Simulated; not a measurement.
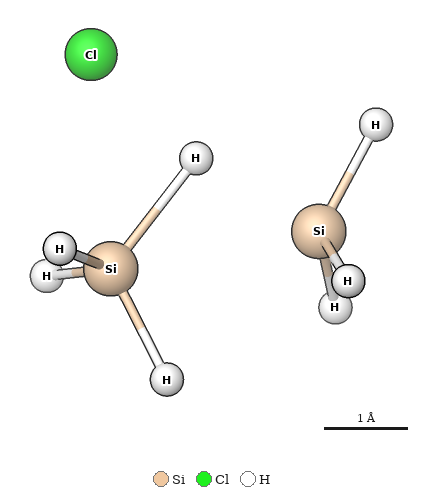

The starting structure (ball-and-stick view, seen on its broad side). Bond lengths as drawn: H–Si 1.47 to 1.71 Å.

## Molecular dynamics, with input and output: Si$_{2}$H$_{7}$Cl (part 1 of 3)

Si$_{2}$H$_{7}$Cl, computed with RKS PBE0-D4/6-31G*.

It belongs to a series of runs on one base structure; here: dynamics from the highest image of the converged band.

### Output
```
Engine: dft, x86_64-unknown-linux-gnu
Functional definition: PBE0
  parameter a = 0.25
  parameter kappa = 0.804
  parameter beta = 0.06672455060314922
  exchange = (1 - a)*pbe_x(kappa = kappa, mu = beta*pi^2/3) + a*exact_x
  correlation = pbe_c(beta = beta)
771 factors; integrals over basis functions are off by at most 7.2e-4 eV
mean field evaluation 1: about -28376.4426 eV, gradient 1.6e1 eV
mean field evaluation 2: about -28375.6115 eV, gradient 2.3e1 eV
mean field evaluation 4: about -28377.2487 eV, gradient 5.5e-1 eV
mean field evaluation 8: about -28377.2697 eV, gradient 1.3e-2 eV
mean field -28377.26971116 eV, -1042.8454270810 hartree, gradient 2.2e-5 eV, S^2 0.000000; 0 other end points of the search recorded, 0 dependent functions left out
the calculation of the forces begins
reference -28377.26974062 eV, -1042.8454281635 hartree; 26, 26 occupied and 45, 45 virtual orbitals, 771 factors
md step     0: t =     0.00 fs  T =   100.0 K  F+E_penalty+E_count = -28377.45830030 eV  E_kin = 0.103408 eV  conserved = -28377.35489231 eV  (24 SCF iters)
these checks for a lower state are left out or cut short: starts, cluster_reference, orbital_swaps, neighbouring_geometries, increment
771 factors; integrals over basis functions are off by at most 7.3e-4 eV
mean field evaluation 16: about -28377.2475 eV, gradient 3.4e-1 eV
mean field -28377.26778230 eV, -1042.8453561965 hartree, gradient 1.1e-5 eV, S^2 0.000000; 0 other end points of the search recorded, 0 dependent functions left out
the calculation of the forces begins
reference -28377.26781175 eV, -1042.8453572789 hartree; 26, 26 occupied and 45, 45 virtual orbitals, 771 factors
md step     1: t =     0.50 fs  T =    98.2 K  F+E_penalty+E_count = -28377.45640068 eV  E_kin = 0.101529 eV  conserved = -28377.35487203 eV  (23 SCF iters)
[... from here on the SCF iterations and repeated set-up lines of each step are left out, up to the last step ...]
md step     2: t =     1.00 fs  T =    93.1 K  F+E_penalty+E_count = -28377.45113956 eV  E_kin = 0.096321 eV  conserved = -28377.35481810 eV  (23 SCF iters)
md step     3: t =     1.50 fs  T =    85.7 K  F+E_penalty+E_count = -28377.44336529 eV  E_kin = 0.088625 eV  conserved = -28377.35474007 eV  (23 SCF iters)
md step     4: t =     2.00 fs  T =    77.0 K  F+E_penalty+E_count = -28377.43430782 eV  E_kin = 0.079656 eV  conserved = -28377.35465183 eV  (23 SCF iters)
md step     5: t =     2.50 fs  T =    68.5 K  F+E_penalty+E_count = -28377.42535911 eV  E_kin = 0.070790 eV  conserved = -28377.35456949 eV  (22 SCF iters)
md step     6: t =     3.00 fs  T =    61.2 K  F+E_penalty+E_count = -28377.41782199 eV  E_kin = 0.063315 eV  conserved = -28377.35450730 eV  (22 SCF iters)
md step     7: t =     3.50 fs  T =    56.3 K  F+E_penalty+E_count = -28377.41267888 eV  E_kin = 0.058203 eV  conserved = -28377.35447626 eV  (22 SCF iters)
md step     8: t =     4.00 fs  T =    54.1 K  F+E_penalty+E_count = -28377.41042135 eV  E_kin = 0.055940 eV  conserved = -28377.35448090 eV  (22 SCF iters)
md step     9: t =     4.50 fs  T =    54.6 K  F+E_penalty+E_count = -28377.41097809 eV  E_kin = 0.056459 eV  conserved = -28377.35451881 eV  (22 SCF iters)
md step    10: t =     5.00 fs  T =    57.2 K  F+E_penalty+E_count = -28377.41375211 eV  E_kin = 0.059171 eV  conserved = -28377.35458110 eV  (22 SCF iters)
md step    11: t =     5.50 fs  T =    61.0 K  F+E_penalty+E_count = -28377.41775672 eV  E_kin = 0.063101 eV  conserved = -28377.35465554 eV  (22 SCF iters)
md step    12: t =     6.00 fs  T =    64.9 K  F+E_penalty+E_count = -28377.42181450 eV  E_kin = 0.067087 eV  conserved = -28377.35472776 eV  (22 SCF iters)
md step    13: t =     6.50 fs  T =    67.7 K  F+E_penalty+E_count = -28377.42478214 eV  E_kin = 0.069997 eV  conserved = -28377.35478487 eV  (22 SCF iters)
md step    14: t =     7.00 fs  T =    68.6 K  F+E_penalty+E_count = -28377.42575554 eV  E_kin = 0.070938 eV  conserved = -28377.35481721 eV  (22 SCF iters)
md step    15: t =     7.50 fs  T =    67.1 K  F+E_penalty+E_count = -28377.42422450 eV  E_kin = 0.069405 eV  conserved = -28377.35481946 eV  (22 SCF iters)
md step    16: t =     8.00 fs  T =    63.2 K  F+E_penalty+E_count = -28377.42015721 eV  E_kin = 0.065366 eV  conserved = -28377.35479134 eV  (23 SCF iters)
md step    17: t =     8.50 fs  T =    57.3 K  F+E_penalty+E_count = -28377.41400611 eV  E_kin = 0.059269 eV  conserved = -28377.35473722 eV  (23 SCF iters)
md step    18: t =     9.00 fs  T =    50.3 K  F+E_penalty+E_count = -28377.40663752 eV  E_kin = 0.051972 eV  conserved = -28377.35466561 eV  (23 SCF iters)
md step    19: t =     9.50 fs  T =    43.1 K  F+E_penalty+E_count = -28377.39919493 eV  E_kin = 0.044607 eV  conserved = -28377.35458811 eV  (23 SCF iters)
md step    20: t =    10.00 fs  T =    37.1 K  F+E_penalty+E_count = -28377.39291317 eV  E_kin = 0.038395 eV  conserved = -28377.35451787 eV  (23 SCF iters)
md step    21: t =    10.50 fs  T =    33.3 K  F+E_penalty+E_count = -28377.38890914 eV  E_kin = 0.034442 eV  conserved = -28377.35446747 eV  (24 SCF iters)
md step    22: t =    11.00 fs  T =    32.4 K  F+E_penalty+E_count = -28377.38798265 eV  E_kin = 0.033536 eV  conserved = -28377.35444658 eV  (23 SCF iters)
md step    23: t =    11.50 fs  T =    34.8 K  F+E_penalty+E_count = -28377.39046382 eV  E_kin = 0.036004 eV  conserved = -28377.35445998 eV  (23 SCF iters)
md step    24: t =    12.00 fs  T =    40.3 K  F+E_penalty+E_count = -28377.39614020 eV  E_kin = 0.041634 eV  conserved = -28377.35450593 eV  (23 SCF iters)
md step    25: t =    12.50 fs  T =    48.1 K  F+E_penalty+E_count = -28377.40428499 eV  E_kin = 0.049709 eV  conserved = -28377.35457642 eV  (23 SCF iters)
md step    26: t =    13.00 fs  T =    57.2 K  F+E_penalty+E_count = -28377.41378565 eV  E_kin = 0.059127 eV  conserved = -28377.35465821 eV  (23 SCF iters)
md step    27: t =    13.50 fs  T =    66.4 K  F+E_penalty+E_count = -28377.42335241 eV  E_kin = 0.068617 eV  conserved = -28377.35473561 eV  (23 SCF iters)
md step    28: t =    14.00 fs  T =    74.4 K  F+E_penalty+E_count = -28377.43176549 eV  E_kin = 0.076972 eV  conserved = -28377.35479362 eV  (24 SCF iters)
md step    29: t =    14.50 fs  T =    80.5 K  F+E_penalty+E_count = -28377.43811143 eV  E_kin = 0.083290 eV  conserved = -28377.35482094 eV  (24 SCF iters)
md step    30: t =    15.00 fs  T =    84.3 K  F+E_penalty+E_count = -28377.44196075 eV  E_kin = 0.087148 eV  conserved = -28377.35481232 eV  (23 SCF iters)
md step    31: t =    15.50 fs  T =    85.8 K  F+E_penalty+E_count = -28377.44345097 eV  E_kin = 0.088681 eV  conserved = -28377.35476974 eV  (23 SCF iters)
md step    32: t =    16.00 fs  T =    85.6 K  F+E_penalty+E_count = -28377.44325707 eV  E_kin = 0.088555 eV  conserved = -28377.35470175 eV  (23 SCF iters)
md step    33: t =    16.50 fs  T =    84.9 K  F+E_penalty+E_count = -28377.44245614 eV  E_kin = 0.087834 eV  conserved = -28377.35462238 eV  (23 SCF iters)
md step    34: t =    17.00 fs  T =    84.9 K  F+E_penalty+E_count = -28377.44231033 eV  E_kin = 0.087763 eV  conserved = -28377.35454741 eV  (23 SCF iters)
md step    35: t =    17.50 fs  T =    86.6 K  F+E_penalty+E_count = -28377.44401578 eV  E_kin = 0.089524 eV  conserved = -28377.35449213 eV  (23 SCF iters)
md step    36: t =    18.00 fs  T =    90.9 K  F+E_penalty+E_count = -28377.44846559 eV  E_kin = 0.093998 eV  conserved = -28377.35446736 eV  (23 SCF iters)
md step    37: t =    18.50 fs  T =    98.3 K  F+E_penalty+E_count = -28377.45607913 eV  E_kin = 0.101601 eV  conserved = -28377.35447785 eV  (23 SCF iters)
md step    38: t =    19.00 fs  T =   108.5 K  F+E_penalty+E_count = -28377.46672877 eV  E_kin = 0.112208 eV  conserved = -28377.35452121 eV  (23 SCF iters)
md step    39: t =    19.50 fs  T =   121.1 K  F+E_penalty+E_count = -28377.47977571 eV  E_kin = 0.125187 eV  conserved = -28377.35458886 eV  (23 SCF iters)
md step    40: t =    20.00 fs  T =   134.9 K  F+E_penalty+E_count = -28377.49420139 eV  E_kin = 0.139532 eV  conserved = -28377.35466934 eV  (23 SCF iters)
md step    41: t =    20.50 fs  T =   149.0 K  F+E_penalty+E_count = -28377.50879670 eV  E_kin = 0.154048 eV  conserved = -28377.35474861 eV  (27 SCF iters)
md step    42: t =    21.00 fs  T =   162.0 K  F+E_penalty+E_count = -28377.52237642 eV  E_kin = 0.167562 eV  conserved = -28377.35481454 eV  (24 SCF iters)
md step    43: t =    21.50 fs  T =   173.2 K  F+E_penalty+E_count = -28377.53397363 eV  E_kin = 0.179116 eV  conserved = -28377.35485757 eV  (28 SCF iters)
md step    44: t =    22.00 fs  T =   181.9 K  F+E_penalty+E_count = -28377.54298914 eV  E_kin = 0.188118 eV  conserved = -28377.35487161 eV  (28 SCF iters)
md step    45: t =    22.50 fs  T =   188.0 K  F+E_penalty+E_count = -28377.54927990 eV  E_kin = 0.194424 eV  conserved = -28377.35485579 eV  (28 SCF iters)
md step    46: t =    23.00 fs  T =   191.8 K  F+E_penalty+E_count = -28377.55317473 eV  E_kin = 0.198361 eV  conserved = -28377.35481334 eV  (28 SCF iters)
md step    47: t =    23.50 fs  T =   194.1 K  F+E_penalty+E_count = -28377.55542047 eV  E_kin = 0.200669 eV  conserved = -28377.35475138 eV  (23 SCF iters)
md step    48: t =    24.00 fs  T =   195.7 K  F+E_penalty+E_count = -28377.55706334 eV  E_kin = 0.202383 eV  conserved = -28377.35468081 eV  (23 SCF iters)
md step    49: t =    24.50 fs  T =   197.9 K  F+E_penalty+E_count = -28377.55927618 eV  E_kin = 0.204662 eV  conserved = -28377.35461408 eV  (23 SCF iters)
md step    50: t =    25.00 fs  T =   201.7 K  F+E_penalty+E_count = -28377.56315762 eV  E_kin = 0.208593 eV  conserved = -28377.35456438 eV  (23 SCF iters)
md step    51: t =    25.50 fs  T =   207.9 K  F+E_penalty+E_count = -28377.56952977 eV  E_kin = 0.214988 eV  conserved = -28377.35454131 eV  (22 SCF iters)
md step    52: t =    26.00 fs  T =   216.8 K  F+E_penalty+E_count = -28377.57878038 eV  E_kin = 0.224230 eV  conserved = -28377.35455055 eV  (22 SCF iters)
md step    53: t =    26.50 fs  T =   228.4 K  F+E_penalty+E_count = -28377.59077912 eV  E_kin = 0.236187 eV  conserved = -28377.35459178 eV  (22 SCF iters)
md step    54: t =    27.00 fs  T =   242.0 K  F+E_penalty+E_count = -28377.60489514 eV  E_kin = 0.250238 eV  conserved = -28377.35465696 eV  (22 SCF iters)
md step    55: t =    27.50 fs  T =   256.6 K  F+E_penalty+E_count = -28377.62012265 eV  E_kin = 0.265390 eV  conserved = -28377.35473290 eV  (22 SCF iters)
md step    56: t =    28.00 fs  T =   271.2 K  F+E_penalty+E_count = -28377.63528941 eV  E_kin = 0.280486 eV  conserved = -28377.35480361 eV  (22 SCF iters)
md step    57: t =    28.50 fs  T =   284.7 K  F+E_penalty+E_count = -28377.64930685 eV  E_kin = 0.294453 eV  conserved = -28377.35485431 eV  (22 SCF iters)
md step    58: t =    29.00 fs  T =   296.4 K  F+E_penalty+E_count = -28377.66140416 eV  E_kin = 0.306530 eV  conserved = -28377.35487381 eV  (22 SCF iters)
md step    59: t =    29.50 fs  T =   306.0 K  F+E_penalty+E_count = -28377.67129661 eV  E_kin = 0.316438 eV  conserved = -28377.35485855 eV  (22 SCF iters)
md step    60: t =    30.00 fs  T =   313.7 K  F+E_penalty+E_count = -28377.67924470 eV  E_kin = 0.324432 eV  conserved = -28377.35481230 eV  (23 SCF iters)
md step    61: t =    30.50 fs  T =   320.3 K  F+E_penalty+E_count = -28377.68599478 eV  E_kin = 0.331250 eV  conserved = -28377.35474519 eV  (23 SCF iters)
md step    62: t =    31.00 fs  T =   326.8 K  F+E_penalty+E_count = -28377.69261613 eV  E_kin = 0.337944 eV  conserved = -28377.35467196 eV  (23 SCF iters)
md step    63: t =    31.50 fs  T =   334.3 K  F+E_penalty+E_count = -28377.70027139 eV  E_kin = 0.345664 eV  conserved = -28377.35460789 eV  (24 SCF iters)
md step    64: t =    32.00 fs  T =   343.7 K  F+E_penalty+E_count = -28377.70997622 eV  E_kin = 0.355411 eV  conserved = -28377.35456551 eV  (23 SCF iters)
md step    65: t =    32.50 fs  T =   355.7 K  F+E_penalty+E_count = -28377.72240149 eV  E_kin = 0.367850 eV  conserved = -28377.35455188 eV  (23 SCF iters)
md step    66: t =    33.00 fs  T =   370.6 K  F+E_penalty+E_count = -28377.73775994 eV  E_kin = 0.383193 eV  conserved = -28377.35456728 eV  (23 SCF iters)
md step    67: t =    33.50 fs  T =   388.0 K  F+E_penalty+E_count = -28377.75579726 eV  E_kin = 0.401191 eV  conserved = -28377.35460600 eV  (23 SCF iters, 3 dispersion substeps)
md step    68: t =    34.00 fs  T =   407.3 K  F+E_penalty+E_count = -28377.77588001 eV  E_kin = 0.421222 eV  conserved = -28377.35465773 eV  (23 SCF iters, 3 dispersion substeps)
md step    69: t =    34.50 fs  T =   427.9 K  F+E_penalty+E_count = -28377.79715362 eV  E_kin = 0.442443 eV  conserved = -28377.35471062 eV  (22 SCF iters, 3 dispersion substeps)
md step    70: t =    35.00 fs  T =   448.7 K  F+E_penalty+E_count = -28377.81872862 eV  E_kin = 0.463974 eV  conserved = -28377.35475424 eV  (22 SCF iters, 3 dispersion substeps)
md step    71: t =    35.50 fs  T =   469.1 K  F+E_penalty+E_count = -28377.83985307 eV  E_kin = 0.485072 eV  conserved = -28377.35478145 eV  (23 SCF iters, 3 dispersion substeps)
md step    72: t =    36.00 fs  T =   488.6 K  F+E_penalty+E_count = -28377.86003730 eV  E_kin = 0.505250 eV  conserved = -28377.35478736 eV  (22 SCF iters, 3 dispersion substeps)
md step    73: t =    36.50 fs  T =   507.1 K  F+E_penalty+E_count = -28377.87912053 eV  E_kin = 0.524348 eV  conserved = -28377.35477280 eV  (23 SCF iters, 3 dispersion substeps)
md step    74: t =    37.00 fs  T =   524.6 K  F+E_penalty+E_count = -28377.89726675 eV  E_kin = 0.542525 eV  conserved = -28377.35474212 eV  (23 SCF iters, 3 dispersion substeps)
md step    75: t =    37.50 fs  T =   541.7 K  F+E_penalty+E_count = -28377.91490611 eV  E_kin = 0.560204 eV  conserved = -28377.35470167 eV  (23 SCF iters, 3 dispersion substeps)
md step    76: t =    38.00 fs  T =   558.9 K  F+E_penalty+E_count = -28377.93264008 eV  E_kin = 0.577982 eV  conserved = -28377.35465794 eV  (23 SCF iters, 3 dispersion substeps)
md step    77: t =    38.50 fs  T =   576.9 K  F+E_penalty+E_count = -28377.95113527 eV  E_kin = 0.596518 eV  conserved = -28377.35461743 eV  (22 SCF iters, 3 dispersion substeps)
md step    78: t =    39.00 fs  T =   596.1 K  F+E_penalty+E_count = -28377.97102553 eV  E_kin = 0.616442 eV  conserved = -28377.35458400 eV  (23 SCF iters, 3 dispersion substeps)
md step    79: t =    39.50 fs  T =   617.3 K  F+E_penalty+E_count = -28377.99284575 eV  E_kin = 0.638286 eV  conserved = -28377.35455936 eV  (23 SCF iters, 3 dispersion substeps)
md step    80: t =    40.00 fs  T =   640.6 K  F+E_penalty+E_count = -28378.01700169 eV  E_kin = 0.662459 eV  conserved = -28377.35454266 eV  (23 SCF iters, 3 dispersion substeps)
md step    81: t =    40.50 fs  T =   666.5 K  F+E_penalty+E_count = -28378.04377457 eV  E_kin = 0.689242 eV  conserved = -28377.35453247 eV  (23 SCF iters, 3 dispersion substeps)
md step    82: t =    41.00 fs  T =   695.1 K  F+E_penalty+E_count = -28378.07334119 eV  E_kin = 0.718814 eV  conserved = -28377.35452744 eV  (23 SCF iters, 3 dispersion substeps)
md step    83: t =    41.50 fs  T =   726.5 K  F+E_penalty+E_count = -28378.10579145 eV  E_kin = 0.751264 eV  conserved = -28377.35452732 eV  (22 SCF iters, 3 dispersion substeps)
md step    84: t =    42.00 fs  T =   760.7 K  F+E_penalty+E_count = -28378.14112854 eV  E_kin = 0.786595 eV  conserved = -28377.35453368 eV  (23 SCF iters, 3 dispersion substeps)
md step    85: t =    42.50 fs  T =   797.5 K  F+E_penalty+E_count = -28378.17924992 eV  E_kin = 0.824702 eV  conserved = -28377.35454752 eV  (24 SCF iters, 3 dispersion substeps)
md step    86: t =    43.00 fs  T =   836.8 K  F+E_penalty+E_count = -28378.21993031 eV  E_kin = 0.865362 eV  conserved = -28377.35456877 eV  (23 SCF iters, 3 dispersion substeps)
md step    87: t =    43.50 fs  T =   878.3 K  F+E_penalty+E_count = -28378.26282658 eV  E_kin = 0.908231 eV  conserved = -28377.35459508 eV  (22 SCF iters, 3 dispersion substeps)
md step    88: t =    44.00 fs  T =   921.5 K  F+E_penalty+E_count = -28378.30752030 eV  E_kin = 0.952899 eV  conserved = -28377.35462098 eV  (23 SCF iters, 3 dispersion substeps)
md step    89: t =    44.50 fs  T =   966.0 K  F+E_penalty+E_count = -28378.35359651 eV  E_kin = 0.998955 eV  conserved = -28377.35464173 eV  (23 SCF iters, 3 dispersion substeps)
md step    90: t =    45.00 fs  T =  1011.6 K  F+E_penalty+E_count = -28378.40072482 eV  E_kin = 1.046071 eV  conserved = -28377.35465333 eV  (23 SCF iters, 3 dispersion substeps)
md step    91: t =    45.50 fs  T =  1058.0 K  F+E_penalty+E_count = -28378.44871590 eV  E_kin = 1.094060 eV  conserved = -28377.35465596 eV  (22 SCF iters, 3 dispersion substeps)
md step    92: t =    46.00 fs  T =  1105.2 K  F+E_penalty+E_count = -28378.49752119 eV  E_kin = 1.142868 eV  conserved = -28377.35465363 eV  (22 SCF iters, 3 dispersion substeps)
md step    93: t =    46.50 fs  T =  1153.2 K  F+E_penalty+E_count = -28378.54717558 eV  E_kin = 1.192523 eV  conserved = -28377.35465273 eV  (22 SCF iters, 3 dispersion substeps)
md step    94: t =    47.00 fs  T =  1202.1 K  F+E_penalty+E_count = -28378.59770403 eV  E_kin = 1.243045 eV  conserved = -28377.35465899 eV  (22 SCF iters, 3 dispersion substeps)
md step    95: t =    47.50 fs  T =  1251.7 K  F+E_penalty+E_count = -28378.64903151 eV  E_kin = 1.294355 eV  conserved = -28377.35467690 eV  (23 SCF iters, 3 dispersion substeps)
md step    96: t =    48.00 fs  T =  1301.9 K  F+E_penalty+E_count = -28378.70092435 eV  E_kin = 1.346219 eV  conserved = -28377.35470584 eV  (22 SCF iters, 3 dispersion substeps)
md step    97: t =    48.50 fs  T =  1352.2 K  F+E_penalty+E_count = -28378.75299236 eV  E_kin = 1.398250 eV  conserved = -28377.35474270 eV  (23 SCF iters, 3 dispersion substeps)
md step    98: t =    49.00 fs  T =  1402.2 K  F+E_penalty+E_count = -28378.80474156 eV  E_kin = 1.449960 eV  conserved = -28377.35478160 eV  (22 SCF iters, 3 dispersion substeps)
md step    99: t =    49.50 fs  T =  1451.4 K  F+E_penalty+E_count = -28378.85566336 eV  E_kin = 1.500848 eV  conserved = -28377.35481536 eV  (22 SCF iters, 3 dispersion substeps)
md step   100: t =    50.00 fs  T =  1499.4 K  F+E_penalty+E_count = -28378.90533284 eV  E_kin = 1.550493 eV  conserved = -28377.35483957 eV  (27 SCF iters, 3 dispersion substeps)
md step   101: t =    50.50 fs  T =  1545.9 K  F+E_penalty+E_count = -28378.95348099 eV  E_kin = 1.598629 eV  conserved = -28377.35485178 eV  (27 SCF iters, 3 dispersion substeps)
md step   102: t =    51.00 fs  T =  1591.0 K  F+E_penalty+E_count = -28379.00002848 eV  E_kin = 1.645175 eV  conserved = -28377.35485301 eV  (26 SCF iters, 3 dispersion substeps)
md step   103: t =    51.50 fs  T =  1634.5 K  F+E_penalty+E_count = -28379.04506883 eV  E_kin = 1.690222 eV  conserved = -28377.35484695 eV  (26 SCF iters, 3 dispersion substeps)
md step   104: t =    52.00 fs  T =  1676.8 K  F+E_penalty+E_count = -28379.08880904 eV  E_kin = 1.733970 eV  conserved = -28377.35483939 eV  (26 SCF iters, 3 dispersion substeps)
md step   105: t =    52.50 fs  T =  1718.1 K  F+E_penalty+E_count = -28379.13148164 eV  E_kin = 1.776646 eV  conserved = -28377.35483594 eV  (25 SCF iters, 3 dispersion substeps)
md step   106: t =    53.00 fs  T =  1758.5 K  F+E_penalty+E_count = -28379.17325354 eV  E_kin = 1.818412 eV  conserved = -28377.35484110 eV  (24 SCF iters, 3 dispersion substeps)
md step   107: t =    53.50 fs  T =  1798.0 K  F+E_penalty+E_count = -28379.21415424 eV  E_kin = 1.859297 eV  conserved = -28377.35485736 eV  (25 SCF iters, 3 dispersion substeps)
md step   108: t =    54.00 fs  T =  1836.6 K  F+E_penalty+E_count = -28379.25404124 eV  E_kin = 1.899158 eV  conserved = -28377.35488348 eV  (26 SCF iters, 3 dispersion substeps)
md step   109: t =    54.50 fs  T =  1873.8 K  F+E_penalty+E_count = -28379.29261438 eV  E_kin = 1.937699 eV  conserved = -28377.35491585 eV  (26 SCF iters, 3 dispersion substeps)
md step   110: t =    55.00 fs  T =  1909.4 K  F+E_penalty+E_count = -28379.32946826 eV  E_kin = 1.974518 eV  conserved = -28377.35494989 eV  (26 SCF iters, 3 dispersion substeps)
md step   111: t =    55.50 fs  T =  1943.0 K  F+E_penalty+E_count = -28379.36416058 eV  E_kin = 2.009179 eV  conserved = -28377.35498199 eV  (26 SCF iters, 3 dispersion substeps)
md step   112: t =    56.00 fs  T =  1974.0 K  F+E_penalty+E_count = -28379.39626698 eV  E_kin = 2.041255 eV  conserved = -28377.35501190 eV  (26 SCF iters, 3 dispersion substeps)
md step   113: t =    56.50 fs  T =  2002.1 K  F+E_penalty+E_count = -28379.42539418 eV  E_kin = 2.070353 eV  conserved = -28377.35504069 eV  (26 SCF iters, 3 dispersion substeps)
md step   114: t =    57.00 fs  T =  2027.0 K  F+E_penalty+E_count = -28379.45115612 eV  E_kin = 2.096084 eV  conserved = -28377.35507218 eV  (24 SCF iters, 3 dispersion substeps)
```

Time and hardware: the PBE0-D4/6-31G* dynamics run behind this (10 atoms in its input) took 5.8 min of wall time on one thread of Intel Xeon 6975P-C (Granite Rapids), with a peak memory of 0.15 GiB. Command: `dft run input.yaml --threads 1 --pin off --max-ram 2048MiB --backend cpu --events-out ev --progress --plain --runs-dir out`. The host was shared, so the time is rough. The program was a development build.
